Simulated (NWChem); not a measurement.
# Single-point calculation, with input and output: HCl

System: HCl.
Method: B97-D/6-31+G*, RKS, dispersion own D2 (NWChem 7.3.0).

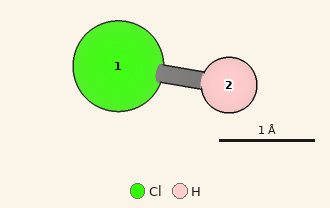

**Figure 1.** The input geometry (ball-and-stick view, seen at a tilt; atoms are numbered from 1 in the order of the input). Bond lengths as drawn: Cl–H 1.28 Å.

The input
```
start run
title "ClH"
memory 2200 mb
charge 0

geometry units bohr noautosym nocenter noautoz
 Cl -1.65863152 -1.27329746  5.91960488
 H  -3.07925203  0.67948882  6.01042512
end

basis spherical bse
 Cl library 6-31+G*
 H library 6-31+G*
end

dft
 xc becke97-d
 grid fine
 convergence energy 1e-08
 maxiter 100
 mulliken
 noprint "final vectors analysis"
end

task dft energy
```

Launched with:
```bash
nwchem run.nw > run.out
```

The program's output
```
Northwest Computational Chemistry Package (NWChem) 7.3.0
             --------------------------------------------------------

           Job information
           ---------------

    nwchem branch   = 7.3.0
    use scalapack   = T
    input           = run.nw
    prefix          = run.
    data base       = ./run.db
    status          = startup
    nproc           =        1

           Memory information
           ------------------

    heap     =     72089598 doubles =      550.0 Mbytes
    stack    =     72089595 doubles =      550.0 Mbytes
    global   =    144179200 doubles =     1100.0 Mbytes (distinct from heap & stack)
    total    =    288358393 doubles =     2200.0 Mbytes
    verify   = yes
    hardfail = no

           Directory information
           ---------------------

  0 permanent = .
  0 scratch   = .

                                NWChem Input Module
                                -------------------

                                        ClH
                                        ---

                             Geometry "geometry" -> ""
                             -------------------------

 Output coordinates in a.u. (scale by  1.000000000 to convert to a.u.)

  No.       Tag          Charge          X              Y              Z
 ---- ---------------- ---------- -------------- -------------- --------------
    1 Cl                  17.0000    -1.65863152    -1.27329746     5.91960488
    2 H                    1.0000    -3.07925203     0.67948882     6.01042512

      Atomic Mass
      -----------

      Cl                34.968850
      H                  1.007825

 Effective nuclear repulsion energy (a.u.)       7.0347794239

            Nuclear Dipole moment (a.u.)
            ----------------------------
        X                 Y               Z
 ---------------- ---------------- ----------------
   -31.2759878700   -20.9665680000   106.6437080800

            XYZ format geometry
            -------------------
     2
 geometry
 Cl                   -0.87771006    -0.67380005     3.13252023
 H                    -1.62947012     0.35957002     3.18058023

 ==============================================================================
                                internuclear distances
 ------------------------------------------------------------------------------
       center one      |      center two      | atomic units |       a.u.
 ------------------------------------------------------------------------------
    2 H                |   1 Cl               |     2.41656  |     2.41656
 ------------------------------------------------------------------------------
                         number of included internuclear distances:          1
 ==============================================================================

                      Basis "ao basis" -> "" (spherical)
                      -----
  [basis functions not shown]

 Summary of "ao basis" -> "" (spherical)
 ------------------------------------------------------------------------------
       Tag                 Description            Shells   Functions and Types
 ---------------- ------------------------------  ------  ---------------------
 Cl                         6-31+G*                 10       22   5s4p1d
 H                          6-31+G*                  2        2   2s

                                 NWChem DFT Module
                                 -----------------

                                        ClH

 Summary of "ao basis" -> "ao basis" (spherical)
 ------------------------------------------------------------------------------
       Tag                 Description            Shells   Functions and Types
 ---------------- ------------------------------  ------  ---------------------
 Cl                         6-31+G*                 10       22   5s4p1d
 H                          6-31+G*                  2        2   2s

  Caching 1-el integrals
  itol2e modified to match energy
  convergence criterion.
  tol_rho modified to match energy
  convergence criterion.

            General Information
            -------------------
          SCF calculation type: DFT
          Wavefunction type:  closed shell.
          No. of atoms     :     2
          No. of electrons :    18
           Alpha electrons :     9
            Beta electrons :     9
          Charge           :     0
          Spin multiplicity:     1
          Use of symmetry is: off; symmetry adaption is: off
          Maximum number of iterations: 100
          AO basis - number of functions:    24
                     number of shells:    12
          Convergence on energy requested:  1.00D-08
          Convergence on density requested:  1.00D-05
          Convergence on gradient requested:  5.00D-04

              XC Information
              --------------
                   Becke 97-D Method XC Functional
                  Becke 1997-D Exchange Functional  1.000
                Becke 1997-D Correlation Potential  1.000

             Grid Information
             ----------------
          Grid used for XC integration:  fine
          Radial quadrature: Mura-Knowles
          Angular quadrature: Lebedev.
          Tag              B.-S. Rad. Rad. Pts. Rad. Cut. Ang. Pts.
          ---              ---------- --------- --------- ---------
          Cl                  1.00      123           8.0       770
          H                   0.35       60           7.0       590
          Grid pruning is: on
          Number of quadrature shells:   183
          Spatial weights used:  Erf1

          Convergence Information
          -----------------------
          Convergence aids based upon iterative change in
          total energy or number of iterations.
          Levelshifting, if invoked, occurs when the
          HOMO/LUMO gap drops below (HL_TOL):  1.00D-02
          DIIS, if invoked, will attempt to extrapolate
          using up to (NFOCK): 10 stored Fock matrices.

                    Damping( 0%)  Levelshifting(0.5)       DIIS
                  --------------- ------------------- ---------------
          dE  on:    start            ASAP                start
          dE off:    2 iters        100 iters           100 iters

      Screening Tolerance Information
      -------------------------------
          Density screening/tol_rho:  1.00D-11
          AO Gaussian exp screening on grid/accAOfunc:  18
          CD Gaussian exp screening on grid/accCDfunc:  20
          XC Gaussian exp screening on grid/accXCfunc:  20
          Schwarz screening/accCoul:  1.00D-09

      Dispersion Parameters
      ---------------------

          s6 scale factor :        1.250000000000
              vdW contrib :       -0.000003045929

      Superposition of Atomic Density Guess
      -------------------------------------

 Sum of atomic energies:        -459.94947644

      Non-variational initial energy
      ------------------------------

 Total energy =    -460.026236
 1-e energy   =    -649.146876
 2-e energy   =     182.085861
 HOMO         =      -0.447359
 LUMO         =       0.062955

   Time after variat. SCF:      0.1

     ---------------------------------------------
      Total Density - Mulliken Population Analysis
     ---------------------------------------------

    Atom       Charge   Shell Charges
 -----------   ------   -------------------------------------------------------
    1 Cl  17    17.41   2.00  2.00  5.98  1.37  3.70  0.57  1.74 -0.01  0.05  0.01
    2 H    1     0.59   0.36  0.23
   Time prior to 1st pass:      0.1

 Grid_pts file          = ./run.gridpts.0
 Record size in doubles =  12289        No. of grid_pts per rec  =   3070
 Max. records in memory =     52        Max. recs in file   = *********

           Memory utilization after 1st SCF pass:
           Heap Space remaining (MW):       37.89            37893990
          Stack Space remaining (MW):       72.09            72089340

   convergence    iter        energy       DeltaE   RMS-Dens  Diis-err    time
 ---------------- ----- ----------------- --------- --------- ---------  ------
 d= 0,ls=0.0,diis     1   -460.7874161076 -4.68D+02  2.47D-02  1.49D-01     0.2
 d= 0,ls=0.0,diis     2   -460.7950898558 -7.67D-03  1.35D-02  7.75D-02     0.2
 d= 0,ls=0.0,diis     3   -460.8072979878 -1.22D-02  3.42D-03  5.67D-03     0.3
 d= 0,ls=0.0,diis     4   -460.8081493922 -8.51D-04  7.38D-04  2.99D-04     0.4
 d= 0,ls=0.0,diis     5   -460.8081944563 -4.51D-05  7.38D-05  4.62D-06     0.5
 d= 0,ls=0.0,diis     6   -460.8081951871 -7.31D-07  3.26D-06  4.78D-09     0.6
 d= 0,ls=0.0,diis     7   -460.8081951879 -8.53D-10  2.56D-07  3.11D-11     0.6

         Total DFT energy =     -460.808195187918
      One electron energy =     -650.082570022728
           Coulomb energy =      210.891461531105
    Exchange-Corr. energy =      -28.651863074279
 Nuclear repulsion energy =        7.034779423914

    Dispersion correction =       -0.000003045929

 Numeric. integr. density =       18.000000280329

     Total iterative time =      0.6s

     ---------------------------------------------
      Total Density - Mulliken Population Analysis
     ---------------------------------------------

    Atom       Charge   Shell Charges
 -----------   ------   -------------------------------------------------------
    1 Cl  17    17.22   2.00  2.00  5.97  1.42  3.68  0.54  1.50 -0.01  0.09  0.02
    2 H    1     0.78   0.50  0.28

     -------------------------------------------
      Total Density - Lowdin Population Analysis
     -------------------------------------------

    Atom       Charge   Shell Charges
 -----------   ------   -------------------------------------------------------
    1 Cl  17    17.23   2.00  1.99  5.91  1.17  3.35  0.60  1.78  0.11  0.27  0.03
    2 H    1     0.77   0.46  0.31

 center of mass
 --------------
 x =  -1.69842777 y =  -1.21859349 z =   5.92214905

 moments of inertia (a.u.)
 ------------------
           3.743632834890           2.717554421629           0.126388098541
           2.717554421629           1.985056981850          -0.173733198309
           0.126388098541          -0.173733198309           5.712529839656

     Multipole analysis of the density
     ---------------------------------

     L   x y z        total         alpha         beta         nuclear
     -   - - -        -----         -----         ----         -------
     0   0 0 0     -0.000000     -9.000000     -9.000000     18.000000

     1   1 0 0     -0.345614     15.465187     15.465187    -31.275988
     1   0 1 0      0.475081     10.720824     10.720824    -20.966568
     1   0 0 1      0.022095    -53.310807    -53.310807    106.643708

     2   2 0 0     -8.319613    -32.284701    -32.284701     56.249788
     2   1 1 0     -1.725640    -17.768077    -17.768077     33.810515
     2   1 0 1     -2.146618     91.637265     91.637265   -185.421149
     2   0 2 0     -9.784393    -18.903984    -18.903984     28.023574
     2   0 1 1      2.872234     63.462161     63.462161   -124.052087
     2   0 0 2    -10.202692   -321.018588   -321.018588    631.834483

 Task  times  cpu:        0.6s     wall:        0.6s
 Total times  cpu:        0.6s     wall:        0.6s
```

Results in brief

| quantity | value |
| --- | --- |
| outcome | converged |
| total energy | −460.808195 hartree |
| dispersion energy | −0.000003 hartree |
| basis functions | 24 |
| dipole moment | 1.49 D |
| hardware | 1 thread of AMD EPYC (Zen 5), 16 GiB of memory available, shared host |
| wall time | 1.1 s |
| peak memory | 0.11 GiB |
